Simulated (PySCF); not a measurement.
**C5H11ClO2Si2 (SMILES CC(=O)OC/C=C(/Cl)[SiH2][SiH3]): density, localisation and related maps**

```csv
atom,x (Å),y (Å),z (Å)
C,3.0785,1.6455,-0.6651
C,2.4669,0.2747,-0.5507
O,2.7684,-0.6841,-1.2091
O,1.5230,0.2510,0.3979
C,0.8750,-1.0093,0.6123
C,-0.1241,-0.8372,1.7062
C,-1.4365,-0.9063,1.5253
Cl,-2.4592,-0.6345,2.9033
Si,-2.4350,-1.1802,-0.0697
Si,-2.6674,0.8607,-1.1371
H,3.8320,1.6443,-1.4466
H,3.5286,1.9188,0.2862
H,2.3017,2.3708,-0.8942
H,0.4088,-1.3331,-0.3226
H,1.6393,-1.7459,0.8919
H,0.2974,-0.6152,2.6784
H,-3.6850,-1.7960,0.3854
H,-1.7455,-2.2143,-0.8545
H,-1.3721,1.4593,-1.4747
H,-3.4126,0.7093,-2.3894
H,-3.3913,1.8387,-0.3217
```

Geometry: GFN2-xTB.

All numbers below come from PBE0/pcSseg-1, SCF density, gas phase, non-relativistic (PySCF).

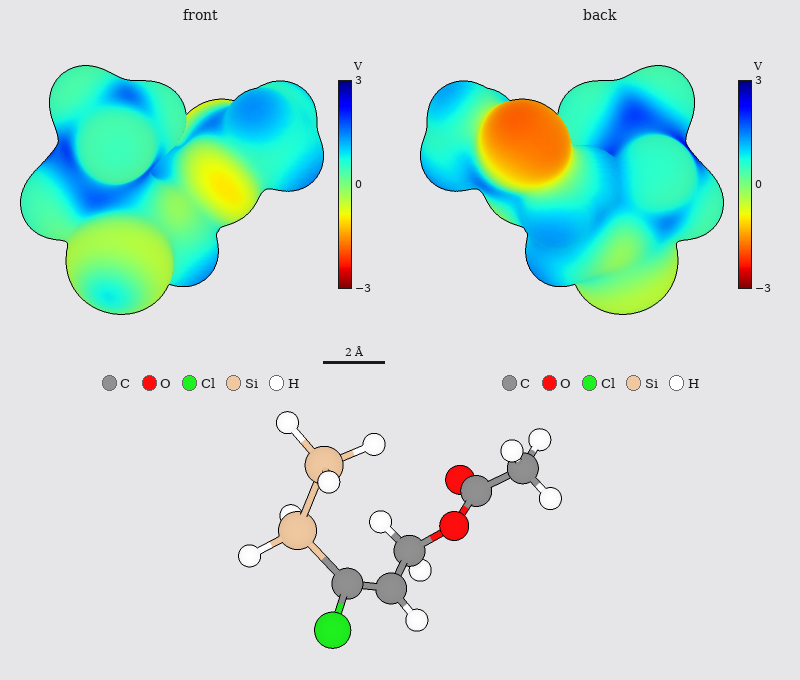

Figure 1. The molecular electrostatic potential painted on the density surface at 0.004 e/bohr³, seen from the front and from behind; red is negative and blue positive. The bare structure is drawn below in the same view.

### Where is the surface potential most negative and most positive?

The most negative region (about −1.8 V) lies over O3, the most positive (about +2.1 V) over Si9. Cl8 shows a σ-hole: about +0.8 V at the tip opposite its bond, against about −0.3 V on its flanks. O3 is a likely acceptor of a hydrogen bond.

### What dipole moment does the calculation give?

Its dipole moment is 1.16 D.

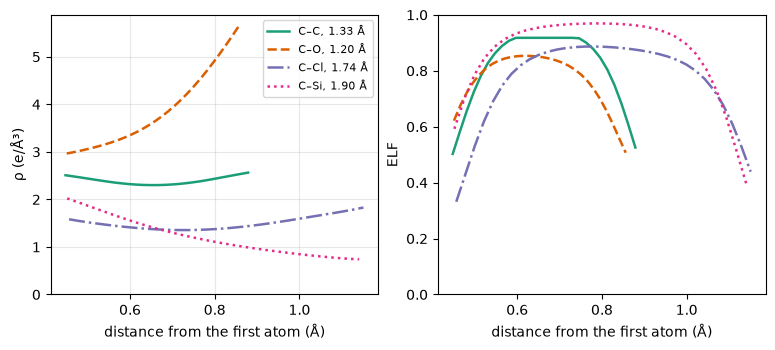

Figure 2. Total electron density and ELF along straight lines between neighbouring atoms. The curves leave out the atomic cores.

### What can be read from the curves?

C–C (1.33 Å): ρ at the midpoint is about 2.3 e/Å³; the ELF peaks at about 0.90 between the atoms (a multiple bond).
C–O (1.20 Å): ρ is about 3.4 e/Å³ halfway; the ELF peaks at about 0.85 between the atoms: a short, multiple covalent bond.
C–Cl (1.74 Å): the density is about 1.4 e/Å³ at the midpoint; the ELF peaks at about 0.90 between the atoms (a shared electron pair).
C–Si (1.90 Å): the density is about 0.9 e/Å³ at the midpoint; the ELF peaks at about 0.95 between the atoms (a shared electron pair).

Time and hardware: the PBE0/pcSseg-1 NMR shielding run behind this (21 atoms in its input) took 87 s of wall time on one thread of Arm Neoverse V1, with a peak memory of 1.1 GiB. The host was shared, so the time is rough.
